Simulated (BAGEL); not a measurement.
**B2H3SF (SMILES BSBF), step by step**

We compute energy and gradient (B3LYP/ANO-RCC-MB), then energy and gradient (B3LYP/ANO-RCC-VDZ), then energy and gradient (B3LYP/ANO-RCC-VDZP), then energy and gradient (B3LYP/ANO-RCC-VTZP) of B2H3SF. 

The results are computed with BAGEL 1.2.2.

4 further runs of the same task are left out: 4 set aside as unsound or not needed.

### 1 Starting point

The species is B2H3SF (7 atoms), meant as a singlet with charge 0. As SMILES, `BSBF`. The shape is that of a GFN2-xTB optimisation. This is one conformer, not always the lowest.

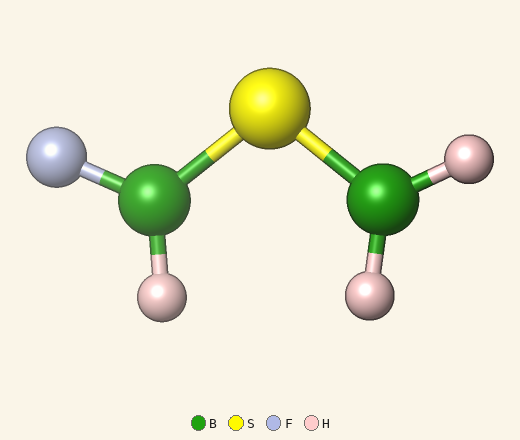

The structure, seen from a chosen angle (boron green, sulfur yellow, fluorine light blue, hydrogen pink).

### 2 Energy and gradient at B3LYP/ANO-RCC-MB (DKH2, density fitting with tzvpp-jkfit, property dipole) (run 1)

The input, input.json:

```json
{ "bagel" : [

{
  "title" : "molecule",
  "basis" : "ano-rcc-mb.json",
  "df_basis" : "tzvpp-jkfit",
  "angstrom" : true,
  "dkh" : true,
  "geometry" : [
    { "atom" : "B", "xyz" : [   -0.527780,    1.330000,   -0.099900 ] },
    { "atom" : "S", "xyz" : [   -0.651230,   -0.112860,    0.918630 ] },
    { "atom" : "B", "xyz" : [    0.473060,   -1.284810,    0.145320 ] },
    { "atom" : "F", "xyz" : [    0.605980,   -2.475990,    0.675680 ] },
    { "atom" : "H", "xyz" : [    0.182190,    1.337130,   -1.024890 ] },
    { "atom" : "H", "xyz" : [   -1.179470,    2.247580,    0.199620 ] },
    { "atom" : "H", "xyz" : [    1.097240,   -1.041050,   -0.814460 ] }
  ]
},
{
  "title" : "force",
  "method" : [
    {
      "title" : "ks",
      "xc_func" : "b3lyp",
      "charge" : 0
    }
  ]
}

]}
```

The basis set ANO-RCC-MB is read from a file made from the Basis Set Exchange's data (not shown).

The run is started by

```sh
$ BAGEL_NUM_THREADS=1 BAGEL input.json > input.out
```

Output:

```text
* using 1 threads per process

  ===============================================================
  ===============================================================

  *** Geometry ***

  { "atom" : "B", "xyz" : [     -0.997360,      2.513336,     -0.188784 ] },
  { "atom" : "S", "xyz" : [     -1.230646,     -0.213274,      1.735959 ] },
  { "atom" : "B", "xyz" : [      0.893954,     -2.427939,      0.274615 ] },
  { "atom" : "F", "xyz" : [      1.145136,     -4.678943,      1.276850 ] },
  { "atom" : "H", "xyz" : [      0.344289,      2.526809,     -1.936761 ] },
  { "atom" : "H", "xyz" : [     -2.228875,      4.247311,      0.377227 ] },
  { "atom" : "H", "xyz" : [      2.073483,     -1.967299,     -1.539106 ] },

  Number of auxiliary basis functions:      409

[... 12 lines left out ...]
    * Removing 11926 points whose weight is below 1.00e-10
[... 13 lines left out ...]
    * SCF iteration converged.
[... 1 line left out ...]
    * Permanent dipole moment:
[... 2 lines left out ...]
  * Nuclear energy gradient

    o Atom   0
        x         -0.0071203443
        y         -0.0174101861
        z          0.0196121692
    o Atom   1
        x          0.0581410293
        y          0.0103724377
        z         -0.0820830191
    o Atom   2
        x         -0.0115572722
        y         -0.0422158911
        z          0.0399467133
    o Atom   3
        x         -0.0102666057
        y          0.1088985548
        z         -0.0509944555
    o Atom   4
        x         -0.0320430299
        y          0.0003874795
        z          0.0413980237
    o Atom   5
        x          0.0309194496
        y         -0.0428082395
        z         -0.0147162135
    o Atom   6
        x         -0.0280809916
        y         -0.0172206102
        z          0.0468374738
  * Gradient computed with                             15.95

    * METHOD: FORCE                               24.59

  ===============================================================
```

Run time: 26 s. Hardware: 1 thread of Intel Xeon at 2.50GHz (Skylake/Cascade Lake), shared host; peak memory 0.44 GiB.

### 3 Energy and gradient at B3LYP/ANO-RCC-VDZ (DKH2, density fitting with tzvpp-jkfit, property dipole) (run 2)

The input, job.json:

```json
{ "bagel" : [

{
  "title" : "molecule",
  "basis" : "ano-rcc-vdz.json",
  "df_basis" : "tzvpp-jkfit",
  "angstrom" : "true",
  "dkh" : "true",
  "geometry" : [
    { "atom" : "B", "xyz" : [      -0.527780,       1.330000,      -0.099900 ] },
    { "atom" : "S", "xyz" : [      -0.651230,      -0.112860,       0.918630 ] },
    { "atom" : "B", "xyz" : [       0.473060,      -1.284810,       0.145320 ] },
    { "atom" : "F", "xyz" : [       0.605980,      -2.475990,       0.675680 ] },
    { "atom" : "H", "xyz" : [       0.182190,       1.337130,      -1.024890 ] },
    { "atom" : "H", "xyz" : [      -1.179470,       2.247580,       0.199620 ] },
    { "atom" : "H", "xyz" : [       1.097240,      -1.041050,      -0.814460 ] }
  ]
},

{
  "title" : "force",
  "method" : [
    { "title" : "ks", "xc_func" : "b3lyp" }
  ]
}

]}
```

The basis set ANO-RCC-VDZ is read from a file made from the Basis Set Exchange's data (not shown).

The run is started by

```sh
$ BAGEL_NUM_THREADS=1 BAGEL job.json > job.out
```

Output:

```text
* using 1 threads per process

  ===============================================================
  ===============================================================

  *** Geometry ***

  { "atom" : "B", "xyz" : [     -0.997360,      2.513336,     -0.188784 ] },
  { "atom" : "S", "xyz" : [     -1.230646,     -0.213274,      1.735959 ] },
  { "atom" : "B", "xyz" : [      0.893954,     -2.427939,      0.274615 ] },
  { "atom" : "F", "xyz" : [      1.145136,     -4.678943,      1.276850 ] },
  { "atom" : "H", "xyz" : [      0.344289,      2.526809,     -1.936761 ] },
  { "atom" : "H", "xyz" : [     -2.228875,      4.247311,      0.377227 ] },
  { "atom" : "H", "xyz" : [      2.073483,     -1.967299,     -1.539106 ] },

  Number of auxiliary basis functions:      409

[... 12 lines left out ...]
    * Removing 11926 points whose weight is below 1.00e-10
[... 13 lines left out ...]
    * SCF iteration converged.
[... 1 line left out ...]
    * Permanent dipole moment:
[... 2 lines left out ...]
  * Nuclear energy gradient

    o Atom   0
        x         -0.0015685154
        y         -0.0147659182
        z          0.0107925747
    o Atom   1
        x          0.0187929710
        y          0.0071919628
        z         -0.0287775431
    o Atom   2
        x         -0.0083529901
        y         -0.0182916330
        z          0.0217297553
    o Atom   3
        x         -0.0038299371
        y          0.0409786650
        z         -0.0192636233
    o Atom   4
        x         -0.0077009132
        y         -0.0006543450
        z          0.0104403160
    o Atom   5
        x          0.0071640663
        y         -0.0101928844
        z         -0.0032910805
    o Atom   6
        x         -0.0045127513
        y         -0.0042652065
        z          0.0083716361
  * Gradient computed with                             16.85

    * METHOD: FORCE                               29.20

  ===============================================================
```

It took 30 s on 1 thread of Intel Xeon at 2.50GHz (Skylake/Cascade Lake), shared host; peak memory 0.58 GiB.

Run 3 isn't shown in full; the table further down has it.

### 4 Energy and gradient at B3LYP/ANO-RCC-VTZP (DKH2, density fitting with tzvpp-jkfit, property dipole) (run 4)

The input, calc.json:

```json
{ "bagel" : [

{
  "title" : "molecule",
  "basis" : "ano-rcc-vtzp.json",
  "df_basis" : "tzvpp-jkfit",
  "angstrom" : true,
  "dkh" : true,
  "geometry" : [
    { "atom" : "B", "xyz" : [   -0.527780,    1.330000,   -0.099900 ] },
    { "atom" : "S", "xyz" : [   -0.651230,   -0.112860,    0.918630 ] },
    { "atom" : "B", "xyz" : [    0.473060,   -1.284810,    0.145320 ] },
    { "atom" : "F", "xyz" : [    0.605980,   -2.475990,    0.675680 ] },
    { "atom" : "H", "xyz" : [    0.182190,    1.337130,   -1.024890 ] },
    { "atom" : "H", "xyz" : [   -1.179470,    2.247580,    0.199620 ] },
    { "atom" : "H", "xyz" : [    1.097240,   -1.041050,   -0.814460 ] }
  ]
},
{
  "title" : "force",
  "method" : [
    { "title" : "ks", "xc_func" : "b3lyp" }
  ]
}

]}
```

The basis set ANO-RCC-VTZP is read from a file made from the Basis Set Exchange's data (not shown).

The run is started by

```sh
$ BAGEL_NUM_THREADS=1 BAGEL calc.json > calc.out
```

Output:

```text
* using 1 threads per process

  ===============================================================
  ===============================================================

  *** Geometry ***

  { "atom" : "B", "xyz" : [     -0.997360,      2.513336,     -0.188784 ] },
  { "atom" : "S", "xyz" : [     -1.230646,     -0.213274,      1.735959 ] },
  { "atom" : "B", "xyz" : [      0.893954,     -2.427939,      0.274615 ] },
  { "atom" : "F", "xyz" : [      1.145136,     -4.678943,      1.276850 ] },
  { "atom" : "H", "xyz" : [      0.344289,      2.526809,     -1.936761 ] },
  { "atom" : "H", "xyz" : [     -2.228875,      4.247311,      0.377227 ] },
  { "atom" : "H", "xyz" : [      2.073483,     -1.967299,     -1.539106 ] },

  Number of auxiliary basis functions:      409

[... 12 lines left out ...]
    * Removing 11926 points whose weight is below 1.00e-10
[... 13 lines left out ...]
    * SCF iteration converged.
[... 1 line left out ...]
    * Permanent dipole moment:
[... 2 lines left out ...]
  * Nuclear energy gradient

    o Atom   0
        x         -0.0028507836
        y          0.0006057240
        z          0.0033382742
    o Atom   1
        x          0.0102552513
        y          0.0022246983
        z         -0.0146703150
    o Atom   2
        x         -0.0047692156
        y          0.0006314025
        z          0.0058923123
    o Atom   3
        x          0.0008547542
        y          0.0088654284
        z         -0.0063948430
    o Atom   4
        x         -0.0054012278
        y         -0.0007483107
        z          0.0075110101
    o Atom   5
        x          0.0056937759
        y         -0.0076974102
        z         -0.0028690354
    o Atom   6
        x         -0.0037892372
        y         -0.0038825857
        z          0.0071948948
  * Gradient computed with                             58.94

    * METHOD: FORCE                               91.61

  ===============================================================
```

It took 94 s on 1 thread of Intel Xeon at 2.50GHz (Skylake/Cascade Lake), shared host; peak memory 1.6 GiB.

### 5 The series

| run | level | energy (Eh) | dipole moment (D) | largest force (eV/Å) | wall time |
| --- | --- | --- | --- | --- | --- |
| 1 | B3LYP/ANO-RCC-MB (DKH2, density fitting with tzvpp-jkfit, property dipole) | -550.665616 | 0.90 | 6.206 | 26 s |
| 2 | B3LYP/ANO-RCC-VDZ (DKH2, density fitting with tzvpp-jkfit, property dipole) | -550.839097 | 1.60 | 2.337 | 30 s |
| 3 | B3LYP/ANO-RCC-VDZP (DKH2, density fitting with tzvpp-jkfit, property dipole) | -550.910474 | 0.92 | 1.161 | 48 s |
| 4 | B3LYP/ANO-RCC-VTZP (DKH2, density fitting with tzvpp-jkfit, property dipole) | -550.927708 | 0.86 | 0.928 | 94 s |

Convergence of the total energy of singlet B2H3SF with the basis set, against the last point:

| basis set | from the last (mEh) | wall time |
| --- | --- | --- |
| ANO-RCC-MB | +262.092 | 26 s |
| ANO-RCC-VDZ | +88.611 | 30 s |
| ANO-RCC-VDZP | +17.235 | 48 s |
| ANO-RCC-VTZP | +0.000 | 94 s |

Convergence of the dipole moment of singlet B2H3SF with the basis set, against the last point:

| basis set | from the last (D) | wall time |
| --- | --- | --- |
| ANO-RCC-MB | +0.0364 | 26 s |
| ANO-RCC-VDZ | +0.7435 | 30 s |
| ANO-RCC-VDZP | +0.0558 | 48 s |
| ANO-RCC-VTZP | +0.0000 | 94 s |

### 6 What came out

| quantity | value |
| --- | --- |
| run 4, B3LYP/ANO-RCC-VTZP: total energy | -550.92771 Eh |
| run 4, B3LYP/ANO-RCC-VTZP: dipole moment | 0.86 D |
| run 4, B3LYP/ANO-RCC-VTZP: largest force on an atom | 0.928 eV/Å |

In words: The dipole moment (its size) runs from 0.86 D (B3LYP/ANO-RCC-VTZP) to 1.60 D (B3LYP/ANO-RCC-VDZ). In run 1 the basis is minimal, so the values are rough. All runs together took 3.3 min, the longest 94 s.
